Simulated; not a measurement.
**Run report: AlH$_{3}$O$_{2}$, molecular dynamics (part 1 of 3)**

The run: molecular dynamics of AlH$_{3}$O$_{2}$. Method and program: RKS BLYP-D4/def2-SVP.

It belongs to a series of runs on one base structure; here: dynamics from the highest image of the converged band. Figures and captions count atoms from 1; the log counts them from 0 in places.

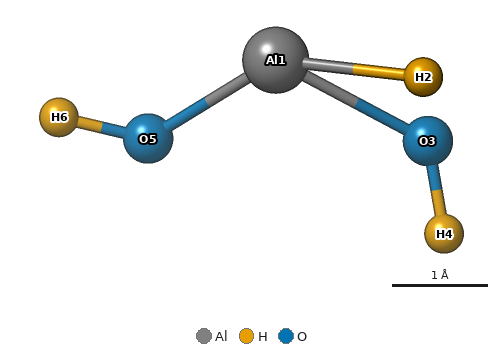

**Figure 1.** The starting structure (ball-and-stick view, seen at a tilt; atoms are numbered from 1 in the order of the input). Sticks mark near contacts.

Summary:

| quantity | value |
| --- | --- |
| outcome | finished |
| mean temperature over the second half | 1503 K |
| trajectory | 200 steps, 100 fs |
| ensemble | nve |
| temperature in the input | 100.0 K |
| time step | 0.5 fs |
| potential energy (last step) | −10734.4891 eV |
| mean-field energy (last step) | −10734.3219 eV |
| largest force (length of the vector) (last step) | 3.786 eV/Å |
| hardware | 1 thread of Intel Xeon @ 2.50GHz (Skylake/Cascade Lake), 32 GiB of memory available, shared host |
| wall time | 4.4 min |
| peak memory | 0.12 GiB |

Notes:

So short a trajectory is not equilibrated.

Input:
```yaml
crystal:
  periodic: [false, false, false]
  atoms:
    - { symbol: Al, position_ang: [-0.195285, 0.100338, 0.535577] }
    - { symbol: H, position_ang: [1.191668, -0.172732, 1.557965] }
    - { symbol: O, position_ang: [1.644892, -0.024831, 0.252467] }
    - { symbol: H, position_ang: [2.128049, -0.77338, -0.179555] }
    - { symbol: O, position_ang: [-1.064687, -0.428756, -0.86285] }
    - { symbol: H, position_ang: [-2.030838, -0.499239, -0.947603] }
basis:
  gaussian: { orbitals: def2-SVP }
hamiltonian:
  xc: blyp
  dispersion: d4
md:
  timestep: 0.5
  n_steps: 200
  ensemble: nve
  temperature: 100.0
  initial_velocities: maxwell_boltzmann
  seed: 5654
```

Launched with:
```bash
dft run input.yaml --threads 1 --pin off --max-ram 2048MiB --backend cpu --events-out ev --progress --plain --runs-dir out
```

Output:
```
Engine: dft, x86_64-unknown-linux-gnu
Functional definition: BLYP
  parameter beta = 0.0042
  parameter a = 0.04918
  parameter b = 0.132
  parameter c = 0.2533
  parameter d = 0.349
  exchange = b88_x(beta = beta)
  correlation = lyp_c(a = a, b = b, c = c, d = d)
653 factors; their error is unknown
mean field evaluation 1: about -10719.6061 eV, gradient 8.6e1 eV
mean field evaluation 2: about -10606.3735 eV, gradient 2.2e2 eV
mean field evaluation 4: about -10733.2237 eV, gradient 1.3e1 eV
mean field evaluation 8: about -10733.7957 eV, gradient 1.2e-1 eV
mean field evaluation 16: about -10733.7684 eV, gradient 6.5e-5 eV
mean field -10733.76841768 eV, -394.4587137404 hartree, gradient 6.5e-5 eV, S^2 0.000000; 0 other end points of the search recorded, 0 dependent functions left out
the calculation of the forces begins
reference -10733.76871262 eV, -394.4587245792 hartree; 16, 16 occupied and 45, 45 virtual orbitals, 653 factors
md step     0: t =     0.00 fs  T =   100.0 K  F+E_penalty+E_count = -10733.92590051 eV  E_kin = 0.051704 eV  conserved = -10733.87419651 eV  (26 SCF iters)
these checks for a lower state are left out or cut short: starts, cluster_reference, orbital_swaps, neighbouring_geometries, increment
653 factors; their error is unknown
mean field -10733.76685217 eV, -394.4586562087 hartree, gradient 2.0e-5 eV, S^2 0.000000; 0 other end points of the search recorded, 0 dependent functions left out
the calculation of the forces begins
reference -10733.76714684 eV, -394.4586670378 hartree; 16, 16 occupied and 45, 45 virtual orbitals, 653 factors
md step     1: t =     0.50 fs  T =    96.9 K  F+E_penalty+E_count = -10733.92425389 eV  E_kin = 0.050100 eV  conserved = -10733.87415410 eV  (31 SCF iters)
[... from here on the SCF iterations and repeated set-up lines of each step are left out, up to the last step ...]
md step     2: t =     1.00 fs  T =    89.2 K  F+E_penalty+E_count = -10733.92016283 eV  E_kin = 0.046113 eV  conserved = -10733.87404989 eV  (31 SCF iters)
md step     3: t =     1.50 fs  T =    79.9 K  F+E_penalty+E_count = -10733.91524843 eV  E_kin = 0.041318 eV  conserved = -10733.87392999 eV  (32 SCF iters)
md step     4: t =     2.00 fs  T =    72.6 K  F+E_penalty+E_count = -10733.91138850 eV  E_kin = 0.037547 eV  conserved = -10733.87384168 eV  (31 SCF iters)
md step     5: t =     2.50 fs  T =    69.9 K  F+E_penalty+E_count = -10733.90997363 eV  E_kin = 0.036157 eV  conserved = -10733.87381629 eV  (31 SCF iters)
md step     6: t =     3.00 fs  T =    72.6 K  F+E_penalty+E_count = -10733.91140915 eV  E_kin = 0.037550 eV  conserved = -10733.87385964 eV  (31 SCF iters)
md step     7: t =     3.50 fs  T =    79.4 K  F+E_penalty+E_count = -10733.91501691 eV  E_kin = 0.041064 eV  conserved = -10733.87395286 eV  (32 SCF iters)
md step     8: t =     4.00 fs  T =    87.6 K  F+E_penalty+E_count = -10733.91933025 eV  E_kin = 0.045269 eV  conserved = -10733.87406086 eV  (31 SCF iters)
md step     9: t =     4.50 fs  T =    93.8 K  F+E_penalty+E_count = -10733.92265077 eV  E_kin = 0.048507 eV  conserved = -10733.87414379 eV  (30 SCF iters)
md step    10: t =     5.00 fs  T =    95.8 K  F+E_penalty+E_count = -10733.92368345 eV  E_kin = 0.049515 eV  conserved = -10733.87416817 eV  (32 SCF iters)
md step    11: t =     5.50 fs  T =    92.7 K  F+E_penalty+E_count = -10733.92206386 eV  E_kin = 0.047946 eV  conserved = -10733.87411798 eV  (31 SCF iters)
md step    12: t =     6.00 fs  T =    86.2 K  F+E_penalty+E_count = -10733.91859374 eV  E_kin = 0.044588 eV  conserved = -10733.87400596 eV  (31 SCF iters)
md step    13: t =     6.50 fs  T =    79.6 K  F+E_penalty+E_count = -10733.91502230 eV  E_kin = 0.041146 eV  conserved = -10733.87387657 eV  (30 SCF iters)
md step    14: t =     7.00 fs  T =    76.5 K  F+E_penalty+E_count = -10733.91334700 eV  E_kin = 0.039556 eV  conserved = -10733.87379076 eV  (31 SCF iters)
md step    15: t =     7.50 fs  T =    79.5 K  F+E_penalty+E_count = -10733.91488198 eV  E_kin = 0.041089 eV  conserved = -10733.87379295 eV  (30 SCF iters)
md step    16: t =     8.00 fs  T =    88.4 K  F+E_penalty+E_count = -10733.91959366 eV  E_kin = 0.045713 eV  conserved = -10733.87388050 eV  (27 SCF iters)
md step    17: t =     8.50 fs  T =   100.9 K  F+E_penalty+E_count = -10733.92614800 eV  E_kin = 0.052146 eV  conserved = -10733.87400197 eV  (30 SCF iters)
md step    18: t =     9.00 fs  T =   113.3 K  F+E_penalty+E_count = -10733.93268894 eV  E_kin = 0.058601 eV  conserved = -10733.87408831 eV  (30 SCF iters)
md step    19: t =     9.50 fs  T =   123.4 K  F+E_penalty+E_count = -10733.93788693 eV  E_kin = 0.063794 eV  conserved = -10733.87409291 eV  (30 SCF iters)
md step    20: t =    10.00 fs  T =   130.8 K  F+E_penalty+E_count = -10733.94165917 eV  E_kin = 0.067647 eV  conserved = -10733.87401263 eV  (30 SCF iters)
md step    21: t =    10.50 fs  T =   138.0 K  F+E_penalty+E_count = -10733.94523465 eV  E_kin = 0.071353 eV  conserved = -10733.87388159 eV  (30 SCF iters)
md step    22: t =    11.00 fs  T =   148.7 K  F+E_penalty+E_count = -10733.95064783 eV  E_kin = 0.076901 eV  conserved = -10733.87374712 eV  (29 SCF iters)
md step    23: t =    11.50 fs  T =   167.0 K  F+E_penalty+E_count = -10733.96001465 eV  E_kin = 0.086369 eV  conserved = -10733.87364577 eV  (29 SCF iters)
md step    24: t =    12.00 fs  T =   196.1 K  F+E_penalty+E_count = -10733.97495765 eV  E_kin = 0.101367 eV  conserved = -10733.87359113 eV  (29 SCF iters)
md step    25: t =    12.50 fs  T =   237.5 K  F+E_penalty+E_count = -10733.99637865 eV  E_kin = 0.122801 eV  conserved = -10733.87357717 eV  (29 SCF iters)
md step    26: t =    13.00 fs  T =   292.0 K  F+E_penalty+E_count = -10734.02455382 eV  E_kin = 0.150966 eV  conserved = -10733.87358760 eV  (29 SCF iters)
md step    27: t =    13.50 fs  T =   359.3 K  F+E_penalty+E_count = -10734.05939595 eV  E_kin = 0.185786 eV  conserved = -10733.87361002 eV  (29 SCF iters, 3 dispersion substeps)
md step    28: t =    14.00 fs  T =   439.1 K  F+E_penalty+E_count = -10734.10068475 eV  E_kin = 0.227040 eV  conserved = -10733.87364447 eV  (29 SCF iters, 3 dispersion substeps)
md step    29: t =    14.50 fs  T =   530.7 K  F+E_penalty+E_count = -10734.14811077 eV  E_kin = 0.274396 eV  conserved = -10733.87371483 eV  (28 SCF iters, 3 dispersion substeps)
md step    30: t =    15.00 fs  T =   632.6 K  F+E_penalty+E_count = -10734.20097441 eV  E_kin = 0.327097 eV  conserved = -10733.87387770 eV  (29 SCF iters, 3 dispersion substeps)
md step    31: t =    15.50 fs  T =   741.1 K  F+E_penalty+E_count = -10734.25741134 eV  E_kin = 0.383190 eV  conserved = -10733.87422166 eV  (28 SCF iters, 3 dispersion substeps)
md step    32: t =    16.00 fs  T =   847.9 K  F+E_penalty+E_count = -10734.31320147 eV  E_kin = 0.438379 eV  conserved = -10733.87482237 eV  (29 SCF iters, 3 dispersion substeps)
md step    33: t =    16.50 fs  T =   938.5 K  F+E_penalty+E_count = -10734.36087522 eV  E_kin = 0.485259 eV  conserved = -10733.87561663 eV  (29 SCF iters, 3 dispersion substeps)
md step    34: t =    17.00 fs  T =   995.5 K  F+E_penalty+E_count = -10734.39093848 eV  E_kin = 0.514707 eV  conserved = -10733.87623184 eV  (29 SCF iters, 3 dispersion substeps)
md step    35: t =    17.50 fs  T =  1008.4 K  F+E_penalty+E_count = -10734.39741093 eV  E_kin = 0.521403 eV  conserved = -10733.87600835 eV  (28 SCF iters, 3 dispersion substeps)
md step    36: t =    18.00 fs  T =   990.6 K  F+E_penalty+E_count = -10734.38677030 eV  E_kin = 0.512197 eV  conserved = -10733.87457367 eV  (27 SCF iters, 3 dispersion substeps)
md step    37: t =    18.50 fs  T =   984.6 K  F+E_penalty+E_count = -10734.38183288 eV  E_kin = 0.509082 eV  conserved = -10733.87275053 eV  (28 SCF iters, 3 dispersion substeps)
md step    38: t =    19.00 fs  T =  1038.2 K  F+E_penalty+E_count = -10734.40907563 eV  E_kin = 0.536771 eV  conserved = -10733.87230473 eV  (28 SCF iters, 3 dispersion substeps)
md step    39: t =    19.50 fs  T =  1161.6 K  F+E_penalty+E_count = -10734.47449615 eV  E_kin = 0.600568 eV  conserved = -10733.87392779 eV  (28 SCF iters, 3 dispersion substeps)
md step    40: t =    20.00 fs  T =  1312.1 K  F+E_penalty+E_count = -10734.55467873 eV  E_kin = 0.678425 eV  conserved = -10733.87625373 eV  (29 SCF iters, 3 dispersion substeps)
md step    41: t =    20.50 fs  T =  1427.0 K  F+E_penalty+E_count = -10734.61539012 eV  E_kin = 0.737811 eV  conserved = -10733.87757927 eV  (28 SCF iters, 3 dispersion substeps)
md step    42: t =    21.00 fs  T =  1466.5 K  F+E_penalty+E_count = -10734.63573290 eV  E_kin = 0.758262 eV  conserved = -10733.87747083 eV  (29 SCF iters, 3 dispersion substeps)
md step    43: t =    21.50 fs  T =  1429.8 K  F+E_penalty+E_count = -10734.61573289 eV  E_kin = 0.739243 eV  conserved = -10733.87648946 eV  (29 SCF iters, 3 dispersion substeps)
md step    44: t =    22.00 fs  T =  1342.1 K  F+E_penalty+E_count = -10734.56922426 eV  E_kin = 0.693915 eV  conserved = -10733.87530922 eV  (29 SCF iters, 3 dispersion substeps)
md step    45: t =    22.50 fs  T =  1237.1 K  F+E_penalty+E_count = -10734.51394253 eV  E_kin = 0.639626 eV  conserved = -10733.87431644 eV  (29 SCF iters, 3 dispersion substeps)
md step    46: t =    23.00 fs  T =  1144.4 K  F+E_penalty+E_count = -10734.46533419 eV  E_kin = 0.591704 eV  conserved = -10733.87363031 eV  (29 SCF iters, 3 dispersion substeps)
md step    47: t =    23.50 fs  T =  1085.2 K  F+E_penalty+E_count = -10734.43435005 eV  E_kin = 0.561116 eV  conserved = -10733.87323454 eV  (30 SCF iters, 3 dispersion substeps)
md step    48: t =    24.00 fs  T =  1072.2 K  F+E_penalty+E_count = -10734.42743914 eV  E_kin = 0.554362 eV  conserved = -10733.87307694 eV  (30 SCF iters, 3 dispersion substeps)
md step    49: t =    24.50 fs  T =  1110.4 K  F+E_penalty+E_count = -10734.44722372 eV  E_kin = 0.574097 eV  conserved = -10733.87312638 eV  (30 SCF iters, 3 dispersion substeps)
md step    50: t =    25.00 fs  T =  1198.2 K  F+E_penalty+E_count = -10734.49292700 eV  E_kin = 0.619522 eV  conserved = -10733.87340463 eV  (30 SCF iters, 3 dispersion substeps)
md step    51: t =    25.50 fs  T =  1326.9 K  F+E_penalty+E_count = -10734.56004312 eV  E_kin = 0.686049 eV  conserved = -10733.87399446 eV  (28 SCF iters, 3 dispersion substeps)
md step    52: t =    26.00 fs  T =  1478.0 K  F+E_penalty+E_count = -10734.63917468 eV  E_kin = 0.764170 eV  conserved = -10733.87500449 eV  (28 SCF iters, 3 dispersion substeps)
md step    53: t =    26.50 fs  T =  1621.3 K  F+E_penalty+E_count = -10734.71469902 eV  E_kin = 0.838258 eV  conserved = -10733.87644108 eV  (28 SCF iters, 3 dispersion substeps)
md step    54: t =    27.00 fs  T =  1716.2 K  F+E_penalty+E_count = -10734.76528595 eV  E_kin = 0.887332 eV  conserved = -10733.87795437 eV  (28 SCF iters, 3 dispersion substeps)
md step    55: t =    27.50 fs  T =  1723.9 K  F+E_penalty+E_count = -10734.76993061 eV  E_kin = 0.891339 eV  conserved = -10733.87859161 eV  (27 SCF iters, 3 dispersion substeps)
md step    56: t =    28.00 fs  T =  1634.8 K  F+E_penalty+E_count = -10734.72237102 eV  E_kin = 0.845254 eV  conserved = -10733.87711669 eV  (28 SCF iters, 3 dispersion substeps)
md step    57: t =    28.50 fs  T =  1497.1 K  F+E_penalty+E_count = -10734.64766789 eV  E_kin = 0.774080 eV  conserved = -10733.87358803 eV  (27 SCF iters, 3 dispersion substeps)
md step    58: t =    29.00 fs  T =  1407.3 K  F+E_penalty+E_count = -10734.59842050 eV  E_kin = 0.727646 eV  conserved = -10733.87077443 eV  (27 SCF iters, 3 dispersion substeps)
md step    59: t =    29.50 fs  T =  1437.1 K  F+E_penalty+E_count = -10734.61471662 eV  E_kin = 0.743046 eV  conserved = -10733.87167091 eV  (28 SCF iters, 3 dispersion substeps)
md step    60: t =    30.00 fs  T =  1563.8 K  F+E_penalty+E_count = -10734.68380259 eV  E_kin = 0.808540 eV  conserved = -10733.87526219 eV  (28 SCF iters, 3 dispersion substeps)
md step    61: t =    30.50 fs  T =  1693.3 K  F+E_penalty+E_count = -10734.75355195 eV  E_kin = 0.875506 eV  conserved = -10733.87804586 eV  (27 SCF iters, 3 dispersion substeps)
md step    62: t =    31.00 fs  T =  1745.1 K  F+E_penalty+E_count = -10734.78072717 eV  E_kin = 0.902293 eV  conserved = -10733.87843379 eV  (27 SCF iters, 3 dispersion substeps)
md step    63: t =    31.50 fs  T =  1699.6 K  F+E_penalty+E_count = -10734.75596556 eV  E_kin = 0.878775 eV  conserved = -10733.87719077 eV  (27 SCF iters, 3 dispersion substeps)
md step    64: t =    32.00 fs  T =  1585.6 K  F+E_penalty+E_count = -10734.69533502 eV  E_kin = 0.819793 eV  conserved = -10733.87554195 eV  (27 SCF iters, 3 dispersion substeps)
md step    65: t =    32.50 fs  T =  1448.0 K  F+E_penalty+E_count = -10734.62283613 eV  E_kin = 0.748658 eV  conserved = -10733.87417795 eV  (27 SCF iters, 3 dispersion substeps)
md step    66: t =    33.00 fs  T =  1327.0 K  F+E_penalty+E_count = -10734.55938161 eV  E_kin = 0.686099 eV  conserved = -10733.87328223 eV  (29 SCF iters, 3 dispersion substeps)
md step    67: t =    33.50 fs  T =  1250.2 K  F+E_penalty+E_count = -10734.51920706 eV  E_kin = 0.646398 eV  conserved = -10733.87280867 eV  (28 SCF iters, 3 dispersion substeps)
md step    68: t =    34.00 fs  T =  1232.7 K  F+E_penalty+E_count = -10734.51002725 eV  E_kin = 0.637349 eV  conserved = -10733.87267866 eV  (29 SCF iters, 3 dispersion substeps)
md step    69: t =    34.50 fs  T =  1278.6 K  F+E_penalty+E_count = -10734.53397886 eV  E_kin = 0.661109 eV  conserved = -10733.87287027 eV  (27 SCF iters, 3 dispersion substeps)
md step    70: t =    35.00 fs  T =  1381.8 K  F+E_penalty+E_count = -10734.58789995 eV  E_kin = 0.714461 eV  conserved = -10733.87343894 eV  (28 SCF iters, 3 dispersion substeps)
md step    71: t =    35.50 fs  T =  1524.3 K  F+E_penalty+E_count = -10734.66259080 eV  E_kin = 0.788106 eV  conserved = -10733.87448439 eV  (27 SCF iters, 3 dispersion substeps)
md step    72: t =    36.00 fs  T =  1674.1 K  F+E_penalty+E_count = -10734.74162414 eV  E_kin = 0.865585 eV  conserved = -10733.87603886 eV  (27 SCF iters, 3 dispersion substeps)
md step    73: t =    36.50 fs  T =  1786.5 K  F+E_penalty+E_count = -10734.80150883 eV  E_kin = 0.923675 eV  conserved = -10733.87783356 eV  (27 SCF iters, 3 dispersion substeps)
md step    74: t =    37.00 fs  T =  1813.6 K  F+E_penalty+E_count = -10734.81669631 eV  E_kin = 0.937700 eV  conserved = -10733.87899589 eV  (27 SCF iters, 3 dispersion substeps)
md step    75: t =    37.50 fs  T =  1731.3 K  F+E_penalty+E_count = -10734.77330300 eV  E_kin = 0.895171 eV  conserved = -10733.87813217 eV  (26 SCF iters, 3 dispersion substeps)
md step    76: t =    38.00 fs  T =  1574.2 K  F+E_penalty+E_count = -10734.68863082 eV  E_kin = 0.813936 eV  conserved = -10733.87469441 eV  (28 SCF iters, 3 dispersion substeps)
md step    77: t =    38.50 fs  T =  1440.5 K  F+E_penalty+E_count = -10734.61581506 eV  E_kin = 0.744805 eV  conserved = -10733.87100957 eV  (28 SCF iters, 3 dispersion substeps)
md step    78: t =    39.00 fs  T =  1426.6 K  F+E_penalty+E_count = -10734.60847290 eV  E_kin = 0.737612 eV  conserved = -10733.87086049 eV  (28 SCF iters, 3 dispersion substeps)
md step    79: t =    39.50 fs  T =  1536.7 K  F+E_penalty+E_count = -10734.66889043 eV  E_kin = 0.794528 eV  conserved = -10733.87436268 eV  (28 SCF iters, 3 dispersion substeps)
md step    80: t =    40.00 fs  T =  1679.8 K  F+E_penalty+E_count = -10734.74633922 eV  E_kin = 0.868521 eV  conserved = -10733.87781855 eV  (28 SCF iters, 3 dispersion substeps)
md step    81: t =    40.50 fs  T =  1757.5 K  F+E_penalty+E_count = -10734.78750732 eV  E_kin = 0.908705 eV  conserved = -10733.87880212 eV  (27 SCF iters, 3 dispersion substeps)
md step    82: t =    41.00 fs  T =  1731.9 K  F+E_penalty+E_count = -10734.77320350 eV  E_kin = 0.895447 eV  conserved = -10733.87775613 eV  (27 SCF iters, 3 dispersion substeps)
md step    83: t =    41.50 fs  T =  1623.4 K  F+E_penalty+E_count = -10734.71538990 eV  E_kin = 0.839358 eV  conserved = -10733.87603179 eV  (27 SCF iters, 3 dispersion substeps)
md step    84: t =    42.00 fs  T =  1477.5 K  F+E_penalty+E_count = -10734.63842960 eV  E_kin = 0.763931 eV  conserved = -10733.87449894 eV  (27 SCF iters, 3 dispersion substeps)
md step    85: t =    42.50 fs  T =  1338.4 K  F+E_penalty+E_count = -10734.56543485 eV  E_kin = 0.691995 eV  conserved = -10733.87343997 eV  (27 SCF iters, 3 dispersion substeps)
md step    86: t =    43.00 fs  T =  1238.2 K  F+E_penalty+E_count = -10734.51302739 eV  E_kin = 0.640186 eV  conserved = -10733.87284178 eV  (28 SCF iters, 3 dispersion substeps)
md step    87: t =    43.50 fs  T =  1195.7 K  F+E_penalty+E_count = -10734.49086181 eV  E_kin = 0.618241 eV  conserved = -10733.87262074 eV  (28 SCF iters, 3 dispersion substeps)
md step    88: t =    44.00 fs  T =  1218.2 K  F+E_penalty+E_count = -10734.50256570 eV  E_kin = 0.629837 eV  conserved = -10733.87272874 eV  (28 SCF iters, 3 dispersion substeps)
md step    89: t =    44.50 fs  T =  1302.0 K  F+E_penalty+E_count = -10734.54637302 eV  E_kin = 0.673187 eV  conserved = -10733.87318634 eV  (28 SCF iters, 3 dispersion substeps)
md step    90: t =    45.00 fs  T =  1432.8 K  F+E_penalty+E_count = -10734.61486484 eV  E_kin = 0.740795 eV  conserved = -10733.87407015 eV  (27 SCF iters, 3 dispersion substeps)
md step    91: t =    45.50 fs  T =  1583.2 K  F+E_penalty+E_count = -10734.69404093 eV  E_kin = 0.818601 eV  conserved = -10733.87544011 eV  (27 SCF iters, 3 dispersion substeps)
md step    92: t =    46.00 fs  T =  1713.2 K  F+E_penalty+E_count = -10734.76294700 eV  E_kin = 0.885790 eV  conserved = -10733.87715667 eV  (27 SCF iters, 3 dispersion substeps)
md step    93: t =    46.50 fs  T =  1775.7 K  F+E_penalty+E_count = -10734.79666710 eV  E_kin = 0.918086 eV  conserved = -10733.87858065 eV  (27 SCF iters, 3 dispersion substeps)
md step    94: t =    47.00 fs  T =  1737.5 K  F+E_penalty+E_count = -10734.77678489 eV  E_kin = 0.898346 eV  conserved = -10733.87843896 eV  (26 SCF iters, 3 dispersion substeps)
md step    95: t =    47.50 fs  T =  1613.3 K  F+E_penalty+E_count = -10734.70986146 eV  E_kin = 0.834154 eV  conserved = -10733.87570734 eV  (28 SCF iters, 3 dispersion substeps)
md step    96: t =    48.00 fs  T =  1484.9 K  F+E_penalty+E_count = -10734.63948881 eV  E_kin = 0.767743 eV  conserved = -10733.87174561 eV  (28 SCF iters, 3 dispersion substeps)
md step    97: t =    48.50 fs  T =  1456.9 K  F+E_penalty+E_count = -10734.62367641 eV  E_kin = 0.753264 eV  conserved = -10733.87041203 eV  (28 SCF iters, 3 dispersion substeps)
md step    98: t =    49.00 fs  T =  1562.5 K  F+E_penalty+E_count = -10734.68119367 eV  E_kin = 0.807881 eV  conserved = -10733.87331310 eV  (28 SCF iters, 3 dispersion substeps)
md step    99: t =    49.50 fs  T =  1727.2 K  F+E_penalty+E_count = -10734.77036033 eV  E_kin = 0.893052 eV  conserved = -10733.87730786 eV  (28 SCF iters, 3 dispersion substeps)
md step   100: t =    50.00 fs  T =  1841.9 K  F+E_penalty+E_count = -10734.83138964 eV  E_kin = 0.952314 eV  conserved = -10733.87907585 eV  (28 SCF iters, 3 dispersion substeps)
```
